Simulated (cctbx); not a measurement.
# Bonding in the diffraction of HgTe

HgTe (space group F4̄3m, No. 216), a = 6.655 Å. Static structure factors of the conventional cell, from a density by PBE in GPAW (a 450 eV cutoff and 6 × 6 × 6 k-points), are set against those of free spherical atoms at the same places. The cell and the atoms were relaxed with PBE first.

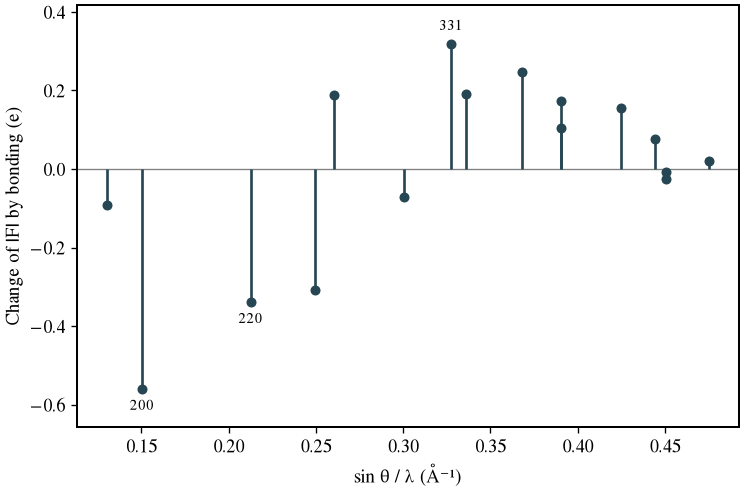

Among the reflections shown the largest change is on 200: |F| goes from 109.20 to 108.64 e, a change of −0.5 %.

```
reflection  d (Å)  free atoms (e)  crystal (e)  change (e)
       111  3.842          348.22       348.13      −0.091
       200  3.328          109.20       108.64      −0.559
       220  2.353          431.57       431.24      −0.338
       311  2.007          299.41       299.10      −0.307
       222  1.921           99.97       100.16       0.188
       400  1.664          384.54       384.47      −0.072
       331  1.527          270.84       271.16       0.319
       420  1.488           92.83        93.03       0.192
```

Values given without a source come from calculations.

Measured cost of this study's runs, whether or not they are used above (HgTe), all on 1 thread of Intel Xeon at 2.80GHz (Skylake/Cascade Lake), shared host:

| program | run | level | atoms | k-mesh | cutoff | wall time |
| --- | --- | --- | --- | --- | --- | --- |
| GPAW | SCF and density | PBE | 2 | 6×6×6 | 450 eV | 20 s |
| cctbx | structure factors | – | – | – | – | 0.48 s |

Each time is that of one step. Some steps read the files of earlier runs, which need not all be listed here.
